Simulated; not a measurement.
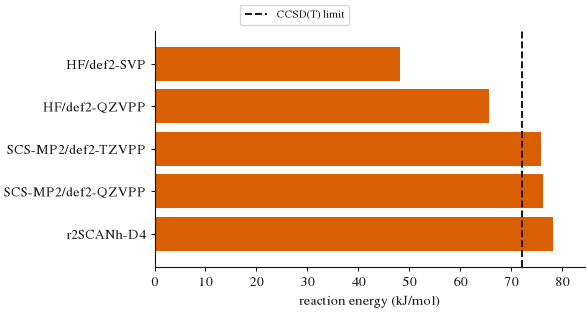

Electronic reaction energy of Si₂H₄SO (O[SiH]1[SiH2]S1) + H₂ ([H][H]) → Si₂H₄S ([SiH2]1[SiH2]S1) + H₂O (O) (SMILES in brackets) at several levels (functionals in def2-TZVPP unless a basis is named), isolated molecules at PBE0-D4 triple-zeta geometries, minima by their frequencies, no zero-point or thermal terms. The line is frozen-core CCSD(T) at the basis limit (MP2 extrapolated from triple and quadruple zeta, plus CCSD(T) less MP2 in a smaller set). The distance of HF/def2-SVP, SCS-MP2/def2-TZVPP and SCS-MP2/def2-QZVPP to the limit includes basis error.

> What do zero-point energy and temperature add?

Zero-point change 12.6 kJ/mol; at 298.15 K and 1 bar the CCSD(T) limit plus thermal terms gives an enthalpy of reaction of 82.4 and a free energy of 75.3 kJ/mol (harmonic PBE0-D4 modes, ideal gas).

> What range do the values span, the line included?

From 48.1 kJ/mol (HF/def2-SVP) to 78.2 kJ/mol (r2SCANh-D4).
